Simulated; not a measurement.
## LaYO2F2 (built on the sites of a database entry of LaOF), mode at q = (-0.5, -0.5, -0.5) of 87.3i cm⁻¹, pattern of space group no. 108: energy from the parent against largest atomic shift, fitted and tested on a withheld row

System: LaYO2F2 (built on the sites of a database entry of LaOF), mode at q = (-0.5, -0.5, -0.5) of 87.3i cm⁻¹, pattern of space group no. 108, 2 Y, 2 La, 4 O and 4 F in the cell. Cell as run: a = 5.585, b = 5.585, c = 6.909 Å, angles 66.2, 66.2, 90.0°, 12 atoms. From the study “LaYO2F2 (built on the sites of a database entry of LaOF): following an unstable mode”.

Method: DFT PBE+D3(BJ), scalar-relativistic, plane waves, PAW. Settings shared by all rows: cutoff 420 eV. Each path keeps the symmetry of its pattern, so a lower phase may lie along a pattern not tried. The q mesh stands for a supercell only 7.9 Å across, so branches between the solved wavevectors are rough. Spin-orbit coupling is left out, which can matter for the heavy elements here. The starting cell was built on a prototype and not taken from a measurement, so the phase need not exist.

The table, with one value held back:

```
largest atomic shift (Å)  energy from the parent (meV/atom)
                       0                              0.000
                    0.04                             -0.143
                    0.08                             -0.552
                    0.14                                  ?
                    0.22                             -2.922
                    0.32                             -2.826
                    0.45                              6.431
```

**Question.** Fit the rows given and predict the energy from the parent at largest atomic shift = 0.14 Å.

**Law.** Measured from the parent, where it is zero, the energy is expanded in even powers of the amplitude, as for a mode whose two signs are alike. In symbols, E = c2 u² + c4 u⁴ + c6 u⁶, with energy from the parent in meV/atom.

**Fit.** Least squares on 5 rows gives c2 = -90.1998, c4 = 620.65 and c6 = -90.8099.

```
largest atomic shift (Å)  computed      fit  computed − fit
                    0.04    -0.143  -0.1427         -0.0003
                    0.08    -0.552  -0.5519         -0.0001
                    0.22    -2.922  -2.9221          0.0001
                    0.32    -2.826  -2.8260          0.0000
                    0.45     6.431   6.4310          0.0000
```

The quadratic term is negative, so the parent is unstable along this mode; the fit's minimum lies at u = 0.272 Å, 3.31 meV/atom down.

**Prediction.** At largest atomic shift = 0.14 Å the law predicts -1.5302 meV/atom. The computed value is -1.529 meV/atom, 0.0012 above the prediction (0.1 % of it). The row lies between fitted rows, so this is an interpolation. The miss is 8.7 times the rms residual of the fit, 0.0001.

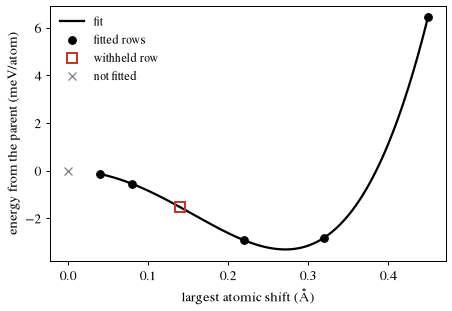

The rows, the fitted law and the withheld row.

Measured cost of this study's runs, whether or not they are used above (PBE+D3(BJ), LaYO2F2, cutoff 420 eV), all on 8 threads of Arm Neoverse V2, shared host:

| run | atoms | k-mesh | q-mesh | runs | wall time |
| --- | --- | --- | --- | --- | --- |
| SCF | 6 | 4×4×4 | – | 1 | 1.2 s |
| cell relaxation | 6 | 6×6×4 | – | 3 | 5 to 9.6 s each |
| DFPT phonons | 6 | 6×6×4 | – | 1 | 43 s |
| DFPT phonons | 6 | 6×6×4 | 2×2×2 | 1 | 2.2 min |
| SCF | 12 | 4×4×4 | – | 15 | 1.4 to 2.4 s each |
| cell relaxation | 12 | 4×4×4 | – | 1 | 34 s |

[Logs are printed without paths, hosts, clocks, repeated set-up lines and the standing remarks that a program may print on its own settings, such as how far it seeks lower states.]

[Hosts, paths, dates, database ids (printed as entryN), source tags and the programs' standing remarks are cut or masked in the printed files.]
